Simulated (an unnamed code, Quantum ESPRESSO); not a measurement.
# Al2O3(0001), one Al layer on each face: the 4πα/A, ions held at a withheld member of a series

Method. Quantum ESPRESSO 7.5, PBE, GBRV ultrasoft. Free-standing symmetric slabs with 16 Å of vacuum in the starting cell; all atoms relax without a field to tight forces. A sawtooth field of 0.1 V/Å with dipole correction is then applied with the ions held (f1) and with the ions free (r1). Fixed occupations. The slabs take the lattice constants of the bulk relaxed by the same program. The series steps the number of units.

```
number of units  4πα/A, ions held (Å)
        2 units                 3.929
        3 units                 5.003
        4 units                 6.639
        5 units                 8.185
```

**Question.** What is the 4πα/A, ions held at 6 units?

By hand: The rows at 4 units and 5 units give a slope of (8.185 − (6.639))/(5 − (4)) = 1.546, so a straight line gives 9.731 Å. A parabola through these and the row at 3 units gives 9.641 Å.

**The withheld run.** 9.690 Å. The line misses by +0.041 and the parabola by −0.049 Å. Both misses are under 5 % of the step from the nearer row.

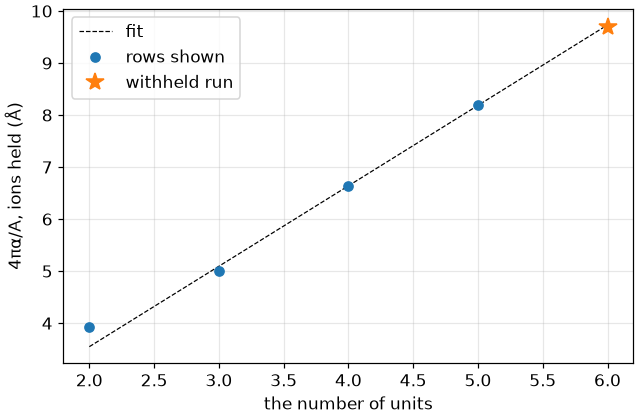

The rows shown, the fit and the withheld run.

**Limits.** Surface layers answer otherwise than the interior, so permittivities come from the slope against thickness; semilocal gaps overscreen; 1×1 cells forbid distortions that need a larger cell.

Wall times in the study that this comes from, which may hold more runs than are used here (PBE, Al2O3, 10 to 30 atoms), all on 8 MPI ranks of Arm Neoverse N1, shared host:

| program | run | k-mesh | cutoff | runs | wall time |
| --- | --- | --- | --- | --- | --- |
| Quantum ESPRESSO's pw.x | relaxation of atoms | 6×6×1 | 40 Ry | 10 | 4.2 to 30 min each |
| Quantum ESPRESSO's pw.x | SCF | 6×6×1 | 40 Ry | 10 | 40 s to 3.8 min each |
| Quantum ESPRESSO's pp.x | post-processing | – | – | 15 | 1.2 to 2 s each |

Each time is that of one step. Some steps read the files of earlier runs, which need not all be listed here.

[Logs are printed without paths, hosts, clocks, repeated set-up lines and the standing remarks that a program may print on its own settings, such as how far it seeks lower states.]
